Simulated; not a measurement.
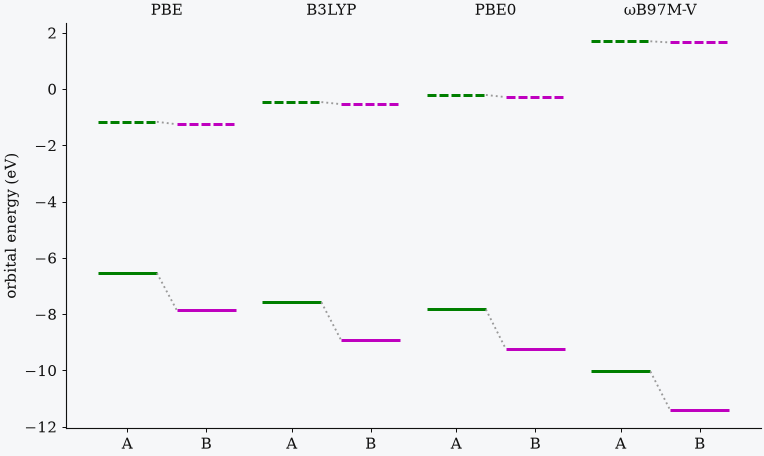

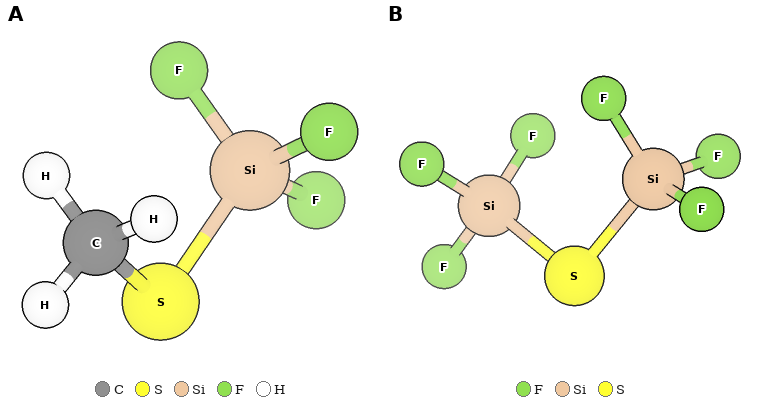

One change: A, CH₃F₃SSi (SMILES CS[Si](F)(F)F), becomes B, Si₂SF₆ (SMILES F[Si](F)(F)S[Si](F)(F)F). CH₃ on S is replaced by SiF₃ (bound through Si). HOMO (solid) and LUMO (dashed) computed in def2-TZVPP at PBE0-D4/def2-TZVP geometries, both minima by their frequencies, gas phase. Empty levels above zero depend strongly on the basis.

### What does the change do to HOMO and LUMO?

PBE: the HOMO falls by 1.31 eV, the LUMO falls by 0.09 eV, and the separation goes from 5.38 to 6.60 eV. B3LYP: the HOMO falls by 1.35 eV, the LUMO falls by 0.07 eV, and the separation goes from 7.11 to 8.39 eV. PBE0: the HOMO falls by 1.39 eV, the LUMO falls by 0.08 eV, and the separation goes from 7.62 to 8.94 eV. ωB97M-V: the HOMO falls by 1.37 eV, the LUMO falls by 0.04 eV, and the separation goes from 11.74 to 13.07 eV.

### Do the functionals agree on the effect?

They agree on the direction for both levels; the HOMO shift lies between −1.39 and −1.31 eV and the LUMO shift between −0.09 and −0.04 eV, while the separations themselves differ by up to 6.5 eV between functionals.
